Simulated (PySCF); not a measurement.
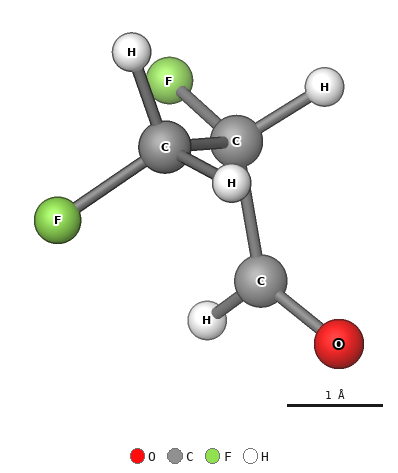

Figure 1. The input geometry (ball-and-stick view, seen at an oblique angle). Bond lengths as drawn: C–C 1.49 to 1.53 Å, C–F 1.37 to 1.38 Å, C–H 1.10 to 1.13 Å and C–O 1.19 Å.

# NMR shielding calculation, with input and output: C$_{3}$H$_{4}$F$_{2}$O

- system: C$_{3}$H$_{4}$F$_{2}$O
- method: GIAO PBE0/pcSseg-1 NMR shielding, non-relativistic, gas phase (PySCF 2.14.0)

The geometry comes from this level: GFN2-xTB, MD frame at 425 fs, 200 K. It belongs to a series of runs on one base structure; here: MD frame at 425 fs, 200 K. Figures and captions count atoms from 1; the log counts them from 0 in places.

The input
```
{"job": {"kind": "nmr", "xc": "PBE0", "basis": "pcSseg-1", "pop": false}, "charge": 0, "multiplicity": 1}
O      2.005600    -0.573900     0.443200
C      1.177900    -0.284200    -0.364800
C     -0.126500     0.430400    -0.001100
F     -0.729800     0.983200    -1.110500
C     -0.958100    -0.634600     0.628200
F     -1.121400    -1.741500    -0.160400
H      1.369200    -0.453400    -1.446600
H      0.032700     1.271600     0.682300
H     -0.481600    -0.909700     1.612700
H     -1.984000    -0.283100     0.847700
```

The first line tells a small driver script what to run in PySCF; the rest is the geometry in Å.

Machine: 1 CPU thread, shared host.

Command:
```bash
OMP_NUM_THREADS=1 python <driver script> task.json out
```

The program's output
```
coarse grid: 9000 points
cycle   1  E = -390.9360434785  dE =  8.426e-01  |g| = 9.472e-01  |ddm| = 2.665e+00
cycle   2  E = -390.4521034318  dE =  4.839e-01  |g| = 1.878e+00  |ddm| = 1.975e+00
cycle   3  E = -391.0917695879  dE = -6.397e-01  |g| = 1.781e-01  |ddm| = 1.503e+00
cycle   4  E = -391.0959491384  dE = -4.180e-03  |g| = 9.912e-02  |ddm| = 1.734e-01
cycle   5  E = -391.0974361812  dE = -1.487e-03  |g| = 1.355e-02  |ddm| = 6.104e-02
cycle   6  E = -391.0974737326  dE = -3.755e-05  |g| = 4.593e-03  |ddm| = 1.218e-02
cycle   7  E = -391.0974776975  dE = -3.965e-06  |g| = 9.932e-04  |ddm| = 3.698e-03
final grid: 89528 points
cycle   8  E = -391.1571418830  dE = -1.439e-05  |g| = 1.272e-02  |ddm| = 2.028e-02
cycle   9  E = -391.1570577846  dE =  8.410e-05  |g| = 2.501e-02  |ddm| = 2.243e-02
cycle  10  E = -391.1571716184  dE = -1.138e-04  |g| = 1.608e-03  |ddm| = 1.537e-02
cycle  11  E = -391.1571721208  dE = -5.024e-07  |g| = 3.242e-04  |ddm| = 1.136e-03
cycle  12  E = -391.1571721334  dE = -1.255e-08  |g| = 1.264e-04  |ddm| = 2.803e-04
cycle  13  E = -391.1571721360  dE = -2.566e-09  |g| = 1.624e-05  |ddm| = 9.038e-05
cycle  14  E = -391.1571721360  dE = -4.854e-11  |g| = 4.142e-06  |ddm| = 1.839e-05
```

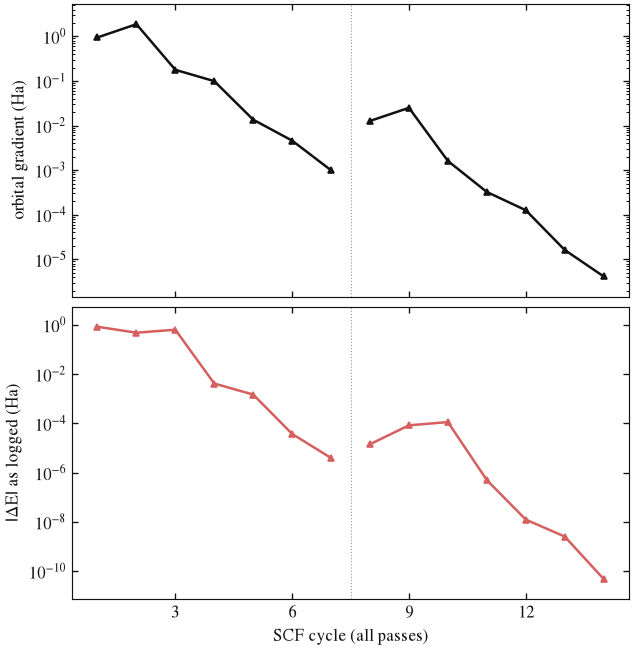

Figure 2. Convergence of the self-consistent field: orbital gradient and size of the energy change against the SCF cycle. The dotted line marks the change from a coarse to the final integration grid. The first 7 cycles use a coarse grid, the final grid takes over at cycle 8, and the field converges after 14 cycles in all.

```
converged SCF energy = -391.1571721360

GIAO shielding tensors (ppm)
atom      isotropic    diamagn.    paramagn.     s11        s22        s33       span
  0 O     -381.612     398.034    -779.645  -1073.477   -452.989    381.631   1455.108
  1 C      -24.093     248.171    -272.264   -109.138    -44.031     80.889    190.027
  2 C       86.822     245.669    -158.847     65.651     81.104    113.711     48.060
  3 F      401.359     472.623     -71.264    365.919    407.313    430.844     64.925
  4 C       98.106     241.893    -143.787     71.752     82.987    139.579     67.828
  5 F      433.872     472.118     -38.246    397.942    440.910    462.764     64.822
  6 H       21.134      27.584      -6.450     19.431     20.746     23.226      3.795
  7 H       26.859      29.419      -2.560     22.399     27.621     30.556      8.157
  8 H       26.195      27.429      -1.235     23.300     25.485     29.798      6.498
  9 H       26.242      27.277      -1.034     22.658     25.532     30.537      7.879
```

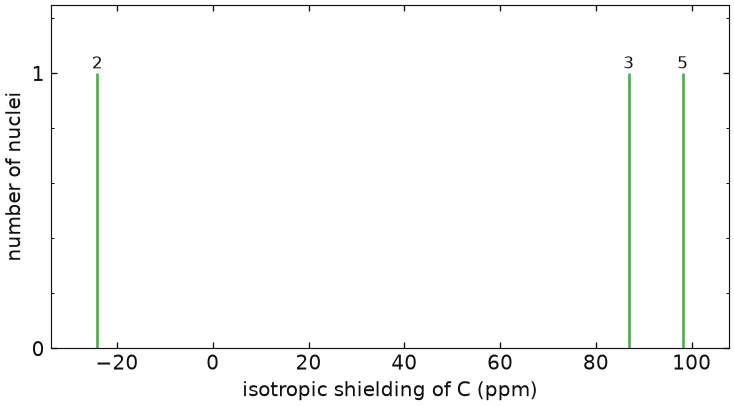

Figure 3. Isotropic shieldings of the carbon nuclei in this fixed geometry, labelled by atom number; shielding grows to the right, so chemical shift grows to the left. The least shielded is C2 (−24.1 ppm), the most shielded C5 (98.1 ppm).

Key numbers

| quantity | value |
| --- | --- |
| outcome | converged |
| total energy | −391.157172 hartree |
| HOMO | −7.98 eV |
| LUMO | −1.32 eV |
| dipole moment | 1.90 D |
| isotropic shielding, O | −381.6 ppm |
| isotropic shielding, C | −24.1 to 98.1 ppm |
| isotropic shielding, F | 401.4 to 433.9 ppm |
| isotropic shielding, H | 21.1 to 26.9 ppm |
| wall time | 18 s |
| peak memory | 0.58 GiB |

Hardware: one thread of AMD EPYC. The machine was shared with other jobs.
